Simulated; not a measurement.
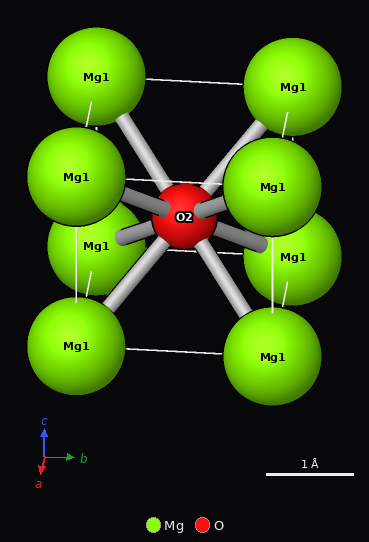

**Figure 1.** The structure as given in the input (ball-and-stick view of the cell of the calculation, seen at an oblique angle; atoms are numbered from 1 in the order of the input).

# MgO: one change and its effect

System: MgO (2 atoms in the cell).
Method of run 1: DFT, PBE, all-electron PAW with datasets made for the crystal, scalar-relativistic, no spin polarisation.

Its volume is 0.64 times that of the source entry. Text and figures count atoms from 1; the logs count them from 0 in places.

### The input, run 1
```yaml
crystal:
  lattice:
    - [2.2922093608, 0.0, 0.0]
    - [0.0, 2.2922093608, 0.0]
    - [0.0, 0.0, 2.2922093608]
  atoms:
    - { symbol: Mg, position: [0.0, 0.0, 0.0] }
    - { symbol: O, position: [0.5, 0.5, 0.5] }
kpoints:
  mp_grid: { grid: [15, 15, 15] }
scf:
  occupations: { method: fermi_dirac, width: 0.08 }
hamiltonian:
  xc: pbe
  pseudopotentials: { kind: all_electron, datasets: crystal }
output:
  forces: true
  stress: true
  eigenvalues: true
```

Launched with:
```bash
dft run input.yaml --threads 1 --pin off --max-ram 2048MiB --backend cpu --events-out ev --progress --plain --runs-dir out
```

Hardware: 1 thread of Arm Neoverse V2, 24 GiB of memory available, shared host.

### Output, shortened to warnings, some set-up lines, iterations and results (run 1)
```
Basis set: ecut = 560 eV, 365 PW (Γ), exchange–correlation on 36×36×36 points (8 copies of the dense FFT grid, shifted against one another)
Symmetry: 48 space group operations
k-points: 120 of 3375
Initial density: superposition of atomic densities (neutral atoms: chi_scale 0, normalization atom)
[...]
SCF iter   1: F=—  HF=-7500.834890 eV  |F-HF|=—  |Δ(HF+E_count)|=         —  Δρ=2.33e-1  dr2=5.66e0  ethr=5.03e-2  ⟨swp⟩=2.5  Hψ=6115  notcnv=0
SCF iter   2: F=—  HF=-7499.031833 eV  |F-HF|=—  |Δ(HF+E_count)|=    1.80e0  Δρ=7.40e-2  dr2=2.61e-1  ethr=3.12e-3  ⟨swp⟩=3.0  Hψ=4652  notcnv=0  defer=4
SCF iter   3: F=—  HF=-7498.933739 eV  |F-HF|=—  |Δ(HF+E_count)|=   9.81e-2  Δρ=2.04e-2  dr2=2.97e-2  ethr=3.12e-3  ⟨swp⟩=3.0  Hψ=2313  notcnv=0  defer=1
SCF iter   4: F=—  HF=-7498.935684 eV  |F-HF|=—  |Δ(HF+E_count)|=   1.94e-3  Δρ=3.31e-3  dr2=1.31e-3  ethr=3.71e-4  ⟨swp⟩=2.8  Hψ=2018  notcnv=0  defer=6
SCF iter   5: F=—  HF=-7498.935882 eV  |F-HF|=—  |Δ(HF+E_count)|=   1.98e-4  Δρ=4.43e-4  dr2=9.69e-6  ethr=1.64e-5  ⟨swp⟩=2.7  Hψ=2658  notcnv=0  defer=4
SCF iter   6: F=—  HF=-7498.935850 eV  |F-HF|=—  |Δ(HF+E_count)|=   3.15e-5  Δρ=9.21e-5  dr2=1.95e-7  ethr=1.21e-7  ⟨swp⟩=3.1  Hψ=2682  notcnv=0
SCF iter   7: F=-7498.935851 eV  HF=-7498.935851 eV  |F-HF|=4.90e-9  |Δ(HF+E_count)|=   1.11e-6  Δρ=1.13e-5  dr2=6.96e-9  ethr=2.43e-9  ⟨swp⟩=3.2  Hψ=1954  notcnv=0  defer=2
SCF 1 converged in 7 iterations: F = -7498.935851 eV  dr2 = 6.96e-9
  Residual-converged pass: ⟨swp⟩=4.0  Hψ=2162  notcnv=0  max |occ|·‖R‖ = 5.2e-6 eV (tolerance 5.3e-6 eV)  dr2=1.27e-8  dr2_onsite=1.55e-8  max |Δocc| = 0.0e0
SCF converged after 7 iterations
Free energy (F): -7498.935851 eV
Harris-Foulkes:  -7498.935851 eV  (|F-HF|=4.90e-9)
Internal energy: -7498.935851 eV  (E = F + TS)
E sigma→0 (E₀):  -7498.935851 eV
Past the cutoff: the bands carry plane waves up to 1.75 times it, of which those up to 1.5 times it add -0.000098 eV an atom, each by itself; the spheres take 0.000030 eV an atom off the energy for waves past 1.75 times it
By the cutoff:   a pressure is off by up to 0.008 GPa (1.2 times the spheres' own share and the shells' term, over an atom's volume, and 0.004 GPa: a bound that held against runs at twice the plane waves)
Past the cutoffs: a stress includes 0.0053 GPa for waves and charges beyond them, in addition to the slope of what the spheres take
In the spheres:  the bands' charges fall short by 3.1e-8 e at most (sound up to 1e-3), those of shells solved beside the bands by 2.6e-7 e (sound up to 5e-4)
Fermi energy:    20.279451 eV
--- Per-component energies (eV) ---
  E_band       = 71.212461
  E_kinetic    = 160.864450
  E_local      = -761.587116  (includes V_loc(G=0)·N_el)
  E_nonlocal   = -32.186648
  E_hartree    = 390.642799
  E_xc         = -105.679756
  E_vxc        = -117.836323  (∫ρ·V_xc dr)
  E_paw        = -8047.387096  (= ΣΔE_a)
  E_vpaw       = -2370.015078  (= ΣTr[D̂ρ^β])
  E_ewald      = -1514.289650
  E_smearing   = -0.000000  (= −TS)
  E_closure    = 2410.687166  (closes the sum)
  Σ components = -7498.935851   (vs F -7498.935851, Δ=0.00e0)
  The terms above E_closure are by the made datasets' own strengths, without shells solved beside the bands.
--- Forces (eV/Å), atoms counted from 1 ---
  atom   1  Mg    -0.00000000     0.00000000     0.00000000
  atom   2  O      0.00000000     0.00000000     0.00000000
  max |Σ_I F_I| component: 1.05e-30 eV/Å
--- Stress (GPa, compression-positive) ---
      154.189540       0.000000       0.000000
        0.000000     154.189540       0.000000
        0.000000       0.000000     154.189540
  P = ⅓ Tr σ = 154.1895 GPa (1541.895 kbar)
  It holds what live shells' own plane waves past their cutoff add
```

The input of run 2 differs as follows (lines with − go, lines with + come):
```diff
-  pseudopotentials: { kind: all_electron, datasets: crystal }
+  pseudopotentials: { kind: nc }
```

Predict how the results change.

The total energies belong to different models, so their difference says nothing on which is more stable or more accurate. The pressure goes from 154.19 to 154.84 GPa. The number of SCF iterations is the same. The plane waves at Γ go from 365 to 1213. On the same kind of shared host run 2 took about 0.62 times as long.

### Output, shortened to warnings, some set-up lines, iterations and results (run 2)
```
Basis set: ecut = 1240 eV, 1213 PW (Γ), exchange–correlation on 54×54×54 points (8 copies of the dense FFT grid, shifted against one another)
Symmetry: 48 space group operations
k-points: 120 of 3375
Initial density: superposition of atomic densities (chi_scale 0.1, normalization cell, long waves kept (reshape's long-wave potential 0.00 eV rms))
[...]
SCF iter   1: F=—  HF=-2079.951909 eV  |F-HF|=—  |Δ(HF+E_count)|=         —  Δρ=1.26e-1  dr2=8.78e-1  ethr=3.10e-3  ⟨swp⟩=6.1  Hψ=9396  notcnv=0
SCF iter   2: F=—  HF=-2079.666162 eV  |F-HF|=—  |Δ(HF+E_count)|=   2.86e-1  Δρ=4.39e-2  dr2=7.38e-2  ethr=3.10e-3  ⟨swp⟩=2.9  Hψ=3790  notcnv=0
SCF iter   3: F=—  HF=-2079.657266 eV  |F-HF|=—  |Δ(HF+E_count)|=   8.90e-3  Δρ=1.55e-2  dr2=1.21e-2  ethr=4.61e-4  ⟨swp⟩=2.3  Hψ=2649  notcnv=0
SCF iter   4: F=—  HF=-2079.658556 eV  |F-HF|=—  |Δ(HF+E_count)|=   1.29e-3  Δρ=5.35e-3  dr2=7.07e-4  ethr=7.59e-5  ⟨swp⟩=2.3  Hψ=2143  notcnv=0
SCF iter   5: F=—  HF=-2079.658997 eV  |F-HF|=—  |Δ(HF+E_count)|=   4.41e-4  Δρ=2.31e-4  dr2=1.29e-6  ethr=4.42e-6  ⟨swp⟩=2.7  Hψ=2382  notcnv=0
SCF iter   6: F=—  HF=-2079.658689 eV  |F-HF|=—  |Δ(HF+E_count)|=   3.08e-4  Δρ=3.19e-5  dr2=3.39e-8  ethr=6.25e-10  ⟨swp⟩=7.3  Hψ=7763  notcnv=0
SCF iter   7: F=-2079.658689 eV  HF=-2079.658689 eV  |F-HF|=1.59e-11  |Δ(HF+E_count)|=   4.23e-8  Δρ=1.87e-6  dr2=2.04e-10  ethr=2.12e-10  ⟨swp⟩=2.7  Hψ=4923  notcnv=0
SCF 1 converged in 7 iterations: F = -2079.658689 eV  dr2 = 2.04e-10
SCF converged after 7 iterations
Free energy (F): -2079.658689 eV
Harris-Foulkes:  -2079.658689 eV  (|F-HF|=1.59e-11)
Internal energy: -2079.658689 eV  (E = F + TS)
E sigma→0 (E₀):  -2079.658689 eV
Fermi energy:    20.589750 eV
--- Per-component energies (eV) ---
  E_band       = -187.404336
  E_kinetic    = 1276.598449
  E_local      = -1333.117087  (includes V_loc(G=0)·N_el)
  E_nonlocal   = -602.966732
  E_hartree    = 448.066974
  E_xc         = -353.950643
  E_vxc        = -424.052801  (∫ρ·V_xc dr)
  E_ewald      = -1514.289650
  E_smearing   = -0.000000  (= −TS)
  E_closure    = 0.000000  (closes the sum)
  Σ components = -2079.658689   (vs F -2079.658689, Δ=0.00e0)
--- Forces (eV/Å), atoms counted from 1 ---
  atom   1  Mg    -0.00000000     0.00000000     0.00000000
  atom   2  O      0.00000000     0.00000000    -0.00000000
  max |Σ_I F_I| component: 3.33e-29 eV/Å
--- Stress (GPa, compression-positive) ---
      154.841794       0.000000       0.000000
       -0.000000     154.841794       0.000000
        0.000000       0.000000     154.841794
  P = ⅓ Tr σ = 154.8418 GPa (1548.418 kbar)
```

### The two runs side by side

| quantity | run 1 | run 2 |
| --- | --- | --- |
| outcome | converged | converged |
| free energy per atom (eV) | −3749.4679 | −1039.8293 |
| gap on the mesh (eV) | 6.69 | 6.71 |
| pressure (GPa) | 154.19 | 154.84 |
| largest force (eV/Å) | 0.000 | 0.000 |
| SCF iterations | 7 | 7 |
| irreducible k-points | 120 | 120 |
| plane waves at Γ | 365 | 1213 |
| wall time (shared host) | 7 s | 4.4 s |

For run 1: The cell is under a pressure of 154 GPa at this level, so it is not at its equilibrium volume. For run 2: The cell is under a pressure of 155 GPa at this level, so it is not at its equilibrium volume.
